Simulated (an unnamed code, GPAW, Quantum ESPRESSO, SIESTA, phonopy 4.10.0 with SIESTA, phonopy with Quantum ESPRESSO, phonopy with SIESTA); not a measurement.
The system is LaTa, space group Pm-3m.

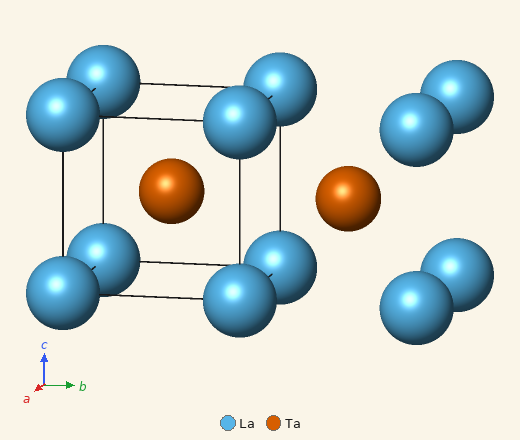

The structure (lanthanum blue, tantalum orange). 1×2×1 cells are drawn. Some periodic images of atoms are drawn too.

```
La Ta
1.0
     3.70878    0.00000    0.00000
     0.00000    3.70878    0.00000
     0.00000    0.00000    3.70878
La Ta
1 1
Direct
  0.00000 0.00000 0.00000
  0.50000 0.50000 0.50000
```

Computed with phonopy 4.10.0 with SIESTA 5.4.2: DFT PBE, numerical atomic orbitals (DZP), PseudoDojo norm-conserving pseudopotentials converted to PSML. Run with grid guard on, DZP basis, cutoff 800 Ry, orbital energy shift 0.01 Ry, smearing width 0.1 eV, 12×12×12 k-mesh, own relaxed cell on, 1×1×1 supercell, displacement 0.02 Å, n displaced cells 2.

No LO-TO term; unit eigenvectors of the mass-weighted matrix.

Q: Give the vibrational modes at Γ at this level of theory.

2 atoms give 6 modes, of which three are translations at zero and 3 are optical. In the optical mode the centre of mass rests, so La takes the share M(Ta)/(M(La) + M(Ta)) = 57 % of the kinetic energy. The highest mode in this list at Γ, 132.4 cm⁻¹, has its largest share on La (57 % of the kinetic energy).

The modes at Γ (shares of kinetic energy by element, %):

| mode | frequency (cm⁻¹) | symmetry | La % | Ta % |
| --- | --- | --- | --- | --- |
| 1 | 0.0 | T1u | 43 | 57 |
| 2 | 0.0 | T1u | 43 | 57 |
| 3 | 0.0 | T1u | 43 | 57 |
| 4 | 132.4 | T1u | 57 | 43 |
| 5 | 132.4 | T1u | 57 | 43 |
| 6 | 132.4 | T1u | 57 | 43 |

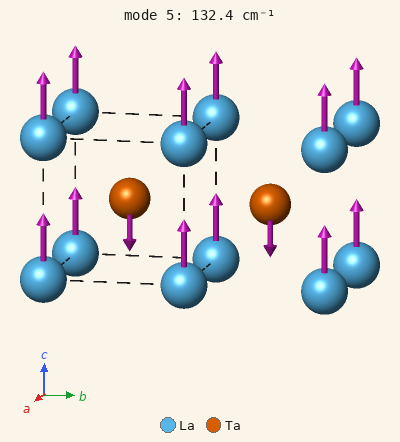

Displacement patterns of mode 5 at Γ; arrows are exaggerated. 1×2×1 cells are drawn.

Run time: 77 s on 4 threads of Arm Neoverse V1, shared host (SIESTA, forces on displaced supercells, PBE, LaTa, 2 atoms, k-mesh 12×12×12, basis DZP, supercell 1×1×1).

[Host names and launcher messages were left out of these logs when they were recorded.]

[Logs are printed without paths, hosts, clocks, repeated set-up lines and the standing remarks that a program may print on its own settings, such as how far it seeks lower states.]

[Hosts, paths, dates, database ids (printed as entryN), source tags and the programs' standing remarks are cut or masked in the printed files.]

[This study's Quantum ESPRESSO runs used version 7.5.]
